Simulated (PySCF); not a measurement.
## Electronic structure of C$_{4}$H$_{8}$F$_{2}$Si in real space

```yaml
atoms:
  - { symbol: C, position_ang: [-1.0884, 1.3481, 0.9688] }
  - { symbol: C, position_ang: [-0.5418, 0.4213, 0.1687] }
  - { symbol: Si, position_ang: [-1.4701, -1.2021, -0.1087] }
  - { symbol: C, position_ang: [0.7707, 0.6844, -0.5209] }
  - { symbol: C, position_ang: [1.8517, -0.3128, -0.1816] }
  - { symbol: F, position_ang: [1.4744, -1.5558, -0.5805] }
  - { symbol: F, position_ang: [2.9874, -0.0041, -0.8424] }
  - { symbol: H, position_ang: [-0.5941, 2.3098, 1.1566] }
  - { symbol: H, position_ang: [-2.0536, 1.1940, 1.4614] }
  - { symbol: H, position_ang: [-0.8883, -2.3256, 0.6838] }
  - { symbol: H, position_ang: [-2.8827, -0.9930, 0.3324] }
  - { symbol: H, position_ang: [-1.4516, -1.5735, -1.5553] }
  - { symbol: H, position_ang: [0.6509, 0.6427, -1.6179] }
  - { symbol: H, position_ang: [1.1502, 1.6876, -0.2696] }
  - { symbol: H, position_ang: [2.0771, -0.3603, 0.8986] }
```

Geometry: PBE0-D3(BJ)/def2-SVP.

Level of theory: PySCF, PBE0/pcSseg-1, SCF density, gas phase, non-relativistic.

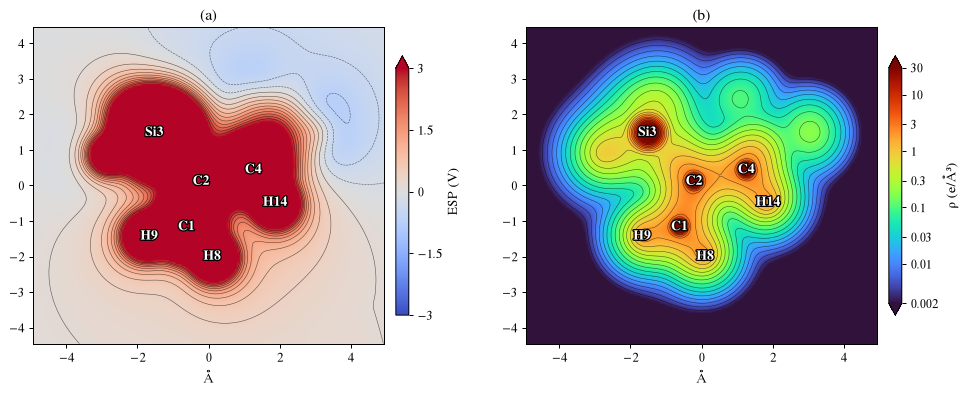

Figure 1. (a) molecular electrostatic potential; (b) total electron density on the plane of atoms C2, C1 and H9.

### Read the bonding off the picture.

Atoms in the plane: C, Si and H.
C–C (1.34 Å): ρ at the midpoint is about 2.2 e/Å³.
C–Si (1.89 Å): the density is about 0.93 e/Å³ at the midpoint.
C–H (1.09 Å): ρ is about 2 e/Å³ halfway.
C–C (1.51 Å): ρ at the midpoint is about 1.7 e/Å³.
In this plane, outside the dense part of the molecule, the potential is most negative (−0.8 V) near F7, which lies off the plane.

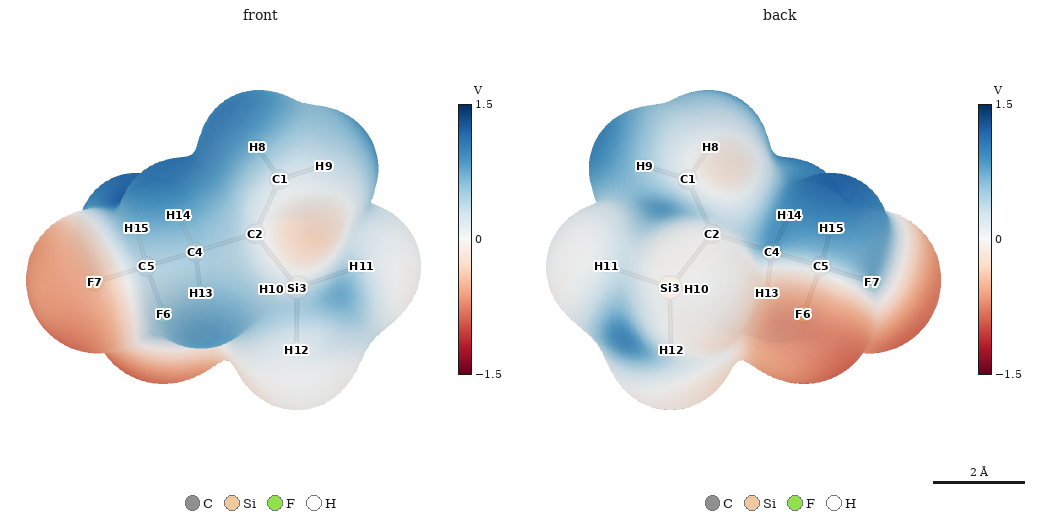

Figure 2. The electrostatic potential painted on the density surface at 0.002 e/bohr³, seen from the front and from behind; red is negative and blue positive.

### Describe the electrostatic potential map.

The most negative region (about −0.8 V) lies over F6 and F7, the most positive (about +1.2 V) over C5 and H15.

### How polar is the molecule by this calculation?

Its dipole moment is 2.19 D.

Timing: the PBE0/pcSseg-1 NMR shielding run behind this (15 atoms in its input) took 51 s of wall time on one thread of Arm Neoverse N1, with a peak memory of 0.81 GiB. The host was shared with other jobs.
